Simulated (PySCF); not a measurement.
# Single-point calculation, with input and output: CH4F2NSi

- system: CH4F2NSi, multiplicity 4, SMILES F[C](F)N[SiH3]
- method: RPA (PBE0)/ANO-RCC-VDZ, UKS, sfX2C (PySCF 2.14.0)

The geometry is that of the parent species in another charge or spin state. The geometry comes from this level: GFN2-xTB.

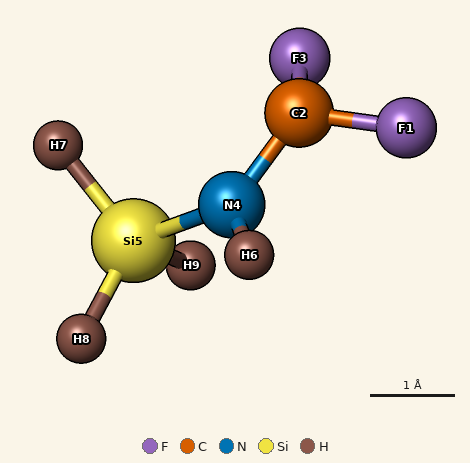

Fig. 1: The structure (ball-and-stick view, seen at a tilt; atoms are numbered from 1 in the order of the input). Bond lengths as drawn: C–F 1.35 to 1.36 Å, C–N 1.36 Å, H–N 1.01 Å, H–Si 1.46 Å and N–Si 1.75 Å.

### Input (job.py)
```python
from pyscf import gto, dft
from pyscf.gw.urpa import URPA

mol = gto.Mole()
mol.atom = '''
F     -3.902643    -1.243383     2.740783
C     -2.572787     0.313676     1.196348
F     -1.601713     2.218501     2.585353
N     -0.910092    -0.818459    -0.408672
Si     2.111145     0.325562    -1.119946
H     -1.535573    -2.501903    -1.036779
H      1.794843     2.892453    -2.082516
H      2.937201    -1.484512    -3.028929
H      3.679580     0.298085     1.154358
'''
mol.unit = 'bohr'
mol.spin = 3
mol.max_memory = 1860
mol.basis = 'ano-rcc-vdz'
mol.verbose = 3
mol.build()

calc0 = dft.UKS(mol)
calc0.xc = 'pbe0'
calc0 = calc0.sfx2c1e()
calc0.grids.level = 4
calc0.conv_tol = 1e-10
calc0.kernel()
if not calc0.converged:
    calc0 = calc0.newton().run(calc0.mo_coeff, calc0.mo_occ)

rpa = URPA(calc0, frozen=9)
rpa.kernel()
e_exx = calc0.to_hf().energy_tot(calc0.make_rdm1())
e_final = e_exx + rpa.e_corr
print(f'total energy: {e_final:.8f} hartree')
```

Run on 1 thread of Arm Neoverse V1, 24 GiB of memory available, shared host.

Command:
```bash
OMP_NUM_THREADS=1 python job.py
```

### Log
```
WARN: HOMO -0.0117140767146888 >= LUMO -0.32138569727107

WARN: HOMO -0.105154182282734 >= LUMO -0.335743336339116

WARN: HOMO -0.0881725639810487 >= LUMO -0.297046223165482

WARN: HOMO -0.0875686366509347 >= LUMO -0.294759764062553

WARN: HOMO -0.0852507459538732 >= LUMO -0.283003591947325

WARN: HOMO -0.08596266817651 >= LUMO -0.284202282067089

WARN: HOMO -0.0866814692632398 >= LUMO -0.283648849322071

WARN: HOMO -0.0868967254881463 >= LUMO -0.283307618630826

WARN: HOMO -0.0869595021797367 >= LUMO -0.282927371274945

WARN: HOMO -0.0870845125396258 >= LUMO -0.282979657767331

WARN: HOMO -0.0870820683889497 >= LUMO -0.283017485762299

WARN: HOMO -0.0871091576711307 >= LUMO -0.283035329438047

WARN: HOMO -0.0871116823769937 >= LUMO -0.283041436418687

WARN: HOMO -0.0871161455558749 >= LUMO -0.283052932980179

WARN: HOMO -0.0871151347856371 >= LUMO -0.283051647703572

WARN: HOMO -0.0871158815317798 >= LUMO -0.28305279735451

WARN: HOMO -0.0871162682482463 >= LUMO -0.283053324517418

WARN: HOMO -0.0871163420877434 >= LUMO -0.283053136026617

converged SCF energy = -584.547925954417  <S^2> = 3.7558099  2S+1 = 4.0029039

WARN: Even tempered Gaussians are generated as DF auxbasis for  H Si C N F

WARN: Destination object of to_hf/to_ks method is not an X2C object. Convert dst to X2C object.

E(URPA) = -583.549195179989  E_corr = -0.651790707265952  E_hf = -582.897404472723

WARN: Destination object of to_hf/to_ks method is not an X2C object. Convert dst to X2C object.

total energy: -583.55147853 hartree
```

### Summary

| quantity | value |
| --- | --- |
| outcome | converged |
| total energy | −583.551479 hartree |
| SCF energy | −584.547926 hartree |
| correlation energy | −0.651791 hartree |
| basis functions | 57 |
| ⟨S²⟩ | 3.756 |
| wall time | 38 s |
| peak memory | 0.36 GiB |
